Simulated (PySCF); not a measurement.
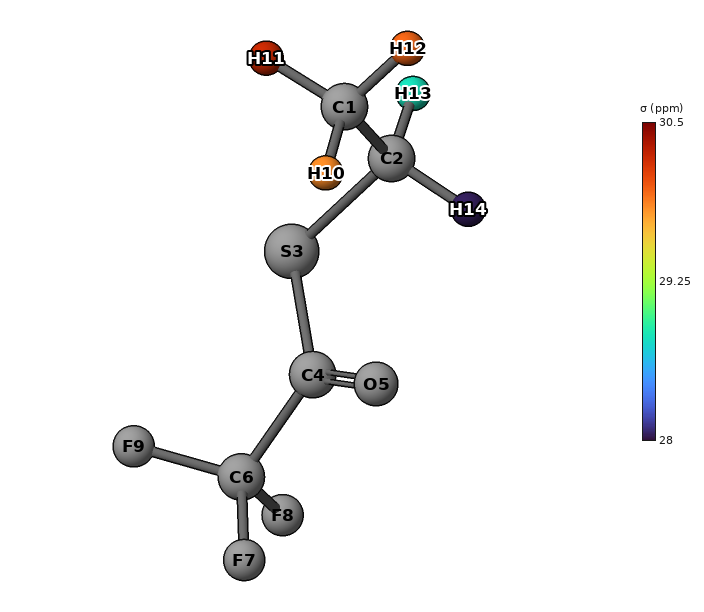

Atoms are coloured by their isotropic NMR shieldings (H only, the others grey). The geometry was computed by an optimisation with PBE0-D3(BJ)/def2-SVP. No frequency run is at hand to confirm it as a minimum. Properties computed with GIAO PBE0/pcSseg-1 NMR shielding, non-relativistic, gas phase (PySCF 2.14.0).

> Which H atom is the most shielded (lowest chemical shift)?

H11 (30.21 ppm).

> Which H atom is the least shielded (highest chemical shift)?

H14 (28.05 ppm).

> How wide is the range of H shifts?

2.16 ppm.

List the isotropic NMR shieldings of the H atoms.

```csv
atom,σ (ppm)
H10,29.83
H11,30.21
H12,29.96
H13,28.82
H14,28.05
```

Timing: the PBE0/pcSseg-1 NMR shielding run behind this (14 atoms in its input) took 19 s on one thread (processor not recorded).
